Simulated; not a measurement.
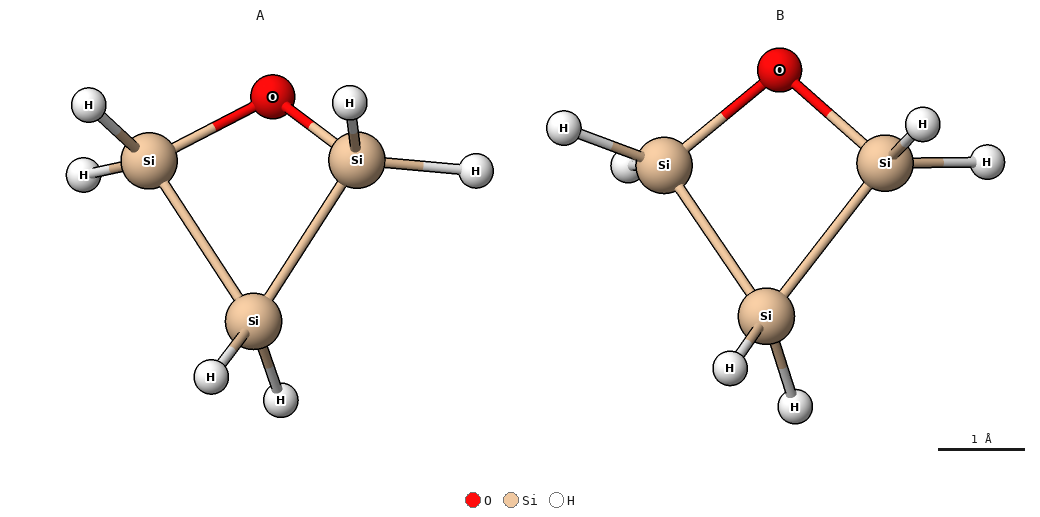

Two geometries of Si$_{3}$H$_{6}$O, drawn at one scale. One is the start of a relaxation, the other its converged end. Style: ball-and-stick. Shown at a tilt.

Level of theory: UKS revPBE-D4/STO-3G. Settings: collinear spin; force threshold 0.02 eV/Å; at most 50 steps.

Which one is relaxed?

Answer. Structure B is the relaxed one. The run was meant to prepare an end point of a later path (hydrogen shift) calculation, from a guessed geometry; whether the relaxed structure still is that end point isn't judged here. The atom that moves furthest after the best rigid fit is an H atom (0.69 Å). Largest moves by element: H 0.69 Å, O 0.61 Å, Si 0.15 Å. Some distances before and after: O–Si 1.664 → 1.769 Å, H–Si 1.526 → 1.460 Å, H–Si 1.414 → 1.469 Å, Si–Si 2.316 → 2.269 Å. Among the angles between lasting bonds that change: H–Si–H 115.4° → 106.0°, H–Si–H 115.2° → 108.9°, H–Si–H 112.2° → 106.0°. Among other motions, torsion angles change about O–Si by about 30°, O–Si by about 30°, Si–Si by about 25°. The energy falls by 0.884 eV in 10 accepted moves (11 points after the start). The largest force component goes from 3.6 to 0.011 eV/Å. The line search rejected the trial step at point 2 of the run, counted from 0.

Limits of the set-up: STO-3G is a minimal basis, so the numbers are rough.

Time and hardware: the revPBE-D4/STO-3G relaxation behind this (10 atoms in its input) took 19 s of wall time on one thread of Intel Xeon 6975P-C (Granite Rapids), with a peak memory of 0.15 GiB. Launch command: `dft run input.yaml --threads 1 --pin off --max-ram 2048MiB --backend cpu --events-out ev --progress --plain --runs-dir out`. The host was shared with other jobs. The program was a development build.
